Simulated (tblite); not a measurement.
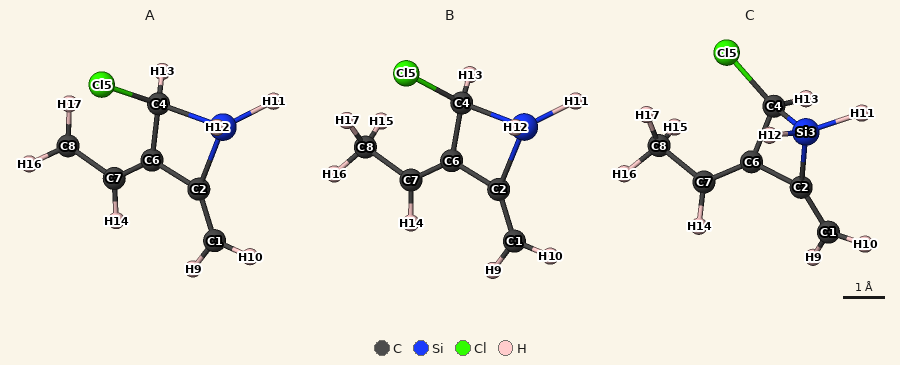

3 geometries from one relaxation of C6H9ClSi, in shuffled order. A ball-and-stick model, seen at a tilt.

Method: GFN2-xTB geometry optimisation, gas phase in tblite. 

Q: Put them in the order of the run, from the start to the converged end.

A: C, B, A. They are steps 0, 57, 159, at +20.7 kcal/mol, +0.87 kcal/mol relative to the last. The largest move after the best rigid fit is that of Cl5, 1.61 Å. Largest moves by element: Cl 1.61 Å, H 1.35 Å, C 0.58 Å, Si 0.46 Å. Near-neighbour distances that change, for instance: Si3–C4 1.847 → 1.936 Å, C2–Si3 1.841 → 1.897 Å, C8–H15 1.132 → 1.090 Å, C4–Cl5 1.760 → 1.797 Å. Bond angles that change, for instance: Si3–C4–H13 109.3° → 119.2°, Cl5–C4–H13 114.9° → 105.4°, C2–C6–C4 92.2° → 101.4°. Groups turn about C7–C8 by about 55°, C4–C6 by about 40°, C2–C6 by about 35°. Over 159 geometry steps the energy falls by 20.7 kcal/mol.

Time and hardware: the GFN2-xTB geometry optimisation behind this (17 atoms in its input) took 1.4 s (wall time) on one thread of Arm Neoverse V1, with a peak memory of 0.18 GiB. The host was shared, so the time is rough.
